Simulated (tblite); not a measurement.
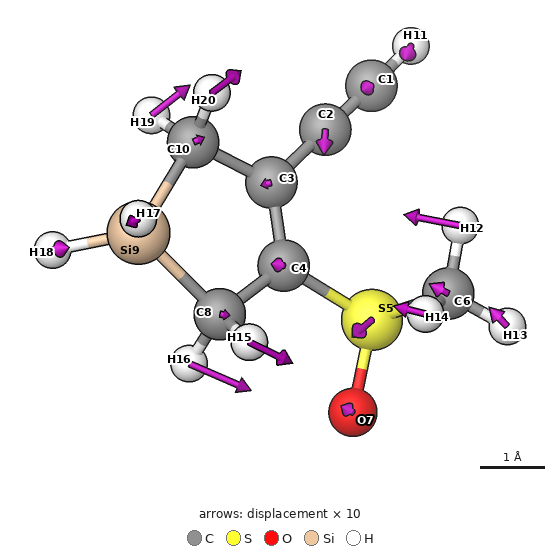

This is a relaxation of C₇H₁₀OSSi. The starting structure is drawn; purple arrows show the displacements, magnified 10 times. The two geometries are superimposed by the best rigid fit.

Style: ball-and-stick. Shown at a tilt.

Level of theory: GFN2-xTB geometry optimisation, gas phase in tblite 0.8.0. 

Q: Describe the change and its energy.

A: H16 moves most after the best rigid fit: 0.11 Å. Largest moves by element: H 0.11 Å, S 0.06 Å, C 0.05 Å, O 0.03 Å, Si 0.01 Å. Near-neighbour distances that change, for instance: S5–C6 1.802 → 1.855 Å, S5–O7 1.499 → 1.465 Å, C4–S5 1.786 → 1.819 Å, C4–C8 1.522 → 1.489 Å. Among the angles between lasting bonds that change: H15–C8–H16 109.6° → 105.4°, Si9–C8–H15 110.1° → 113.9°, C4–S5–C6 97.5° → 93.9°. The energy falls by 19.3 kJ/mol in 39 geometry steps.

Cost: the GFN2-xTB geometry optimisation behind this (20 atoms in its input) needed 0.69 s (wall time) on one thread of Arm Neoverse N1, with a peak memory of 0.18 GiB. The host was shared, so the time is rough.
